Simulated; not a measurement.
**Single-point calculation of Rh**

The run: single-point calculation of Rh (Pm-3m, 1 atom in the cell). Method and program: DFT, PBE, plane waves, PAW.

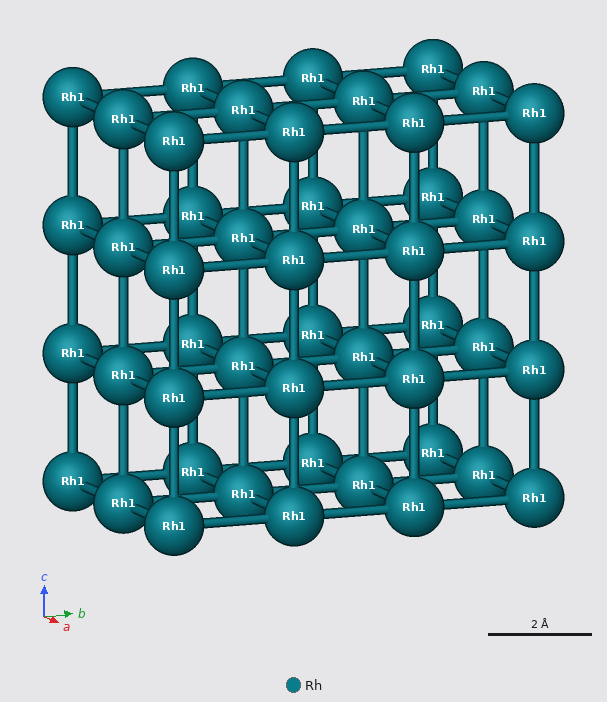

*The structure (ball-and-stick view of the cell of the calculation, repeated 2 × 3 × 3, seen slightly off an axis; atoms are numbered from 1 in the order of the input). An atom can appear more than once, as a periodic image.*

Near neighbours in the periodic cell (some may lie outside the picture): Rh has 6 Rh at 2.54 Å.

**The input**
```yaml
crystal:
  lattice:
    - [2.537179026, 0.0, 0.0]
    - [0.0, 2.537179026, 0.0]
    - [0.0, 0.0, 2.537179026]
  atoms:
    - { symbol: Rh, position: [0.0, 0.0, 0.0] }
kpoints:
  mp_grid: { grid: [15, 15, 15] }
  band_path:
    path:
      - [0.0, 0.0, 0.0]
      - [0.0, 0.5, 0.0]
      - [0.5, 0.5, 0.0]
      - [0.0, 0.0, 0.0]
      - [0.5, 0.5, 0.5]
      - [0.0, 0.5, 0.0]
      - [0.5, 0.5, 0.5]
      - [0.5, 0.5, 0.0]
    npoints: 8
scf:
  occupations: { method: fermi_dirac, width: 0.3 }
  n_extra_bands: 0
  max_iter: 80
hamiltonian:
  xc: pbe
  pseudopotentials: { kind: paw }
output:
  forces: true
  stress: true
  eigenvalues: true
  populations: true
```

Hardware: 1 thread of AMD EPYC (Zen 5), 32 GiB of memory available, shared host.

Command:
```bash
dft run input.yaml --threads 1 --pin off --max-ram 2048MiB --backend cpu --events-out ev --progress --plain --runs-dir out
```

**The program's output**
```
Error: inconsistent input (scf.n_extra_bands, scf.occupations.method): n_bands = 9 leaves no empty band above the 9 bands per channel that the deck's 17 electrons occupy, and the occupations search for the Fermi level (a smearing at a finite width, or tetrahedra): a level found among occupied bands alone can fill a metal as an insulator; raise scf.n_extra_bands until at least 10 bands are solved (omitted, it auto-derives to 14) (see scf.n_extra_bands in the input reference)
```

**Outcome**

| quantity | value |
| --- | --- |
| outcome | refused by the program |
| space group (tolerance 0.01 Å) | Pm-3m (221) |

The input was spoiled on purpose: too few bands (`scf.n_extra_bands` and `scf.occupations`). Smearing needs empty bands above the Fermi level. The program refused the input: “inconsistent input (scf.n_extra_bands, scf.occupations.method): n_bands = 9 leaves no empty band above the 9 bands per channel that the deck's 17 electrons occupy, and the occupations search for the Fermi level (a smearing at a finite width, or tetrahedra): a level found among occupied bands alone can fill a metal as an insulator …”

The run behind this lasted 0.04 s of wall time on one thread of AMD EPYC 9R45 (Zen 5). The machine was shared, and the program was a development build.
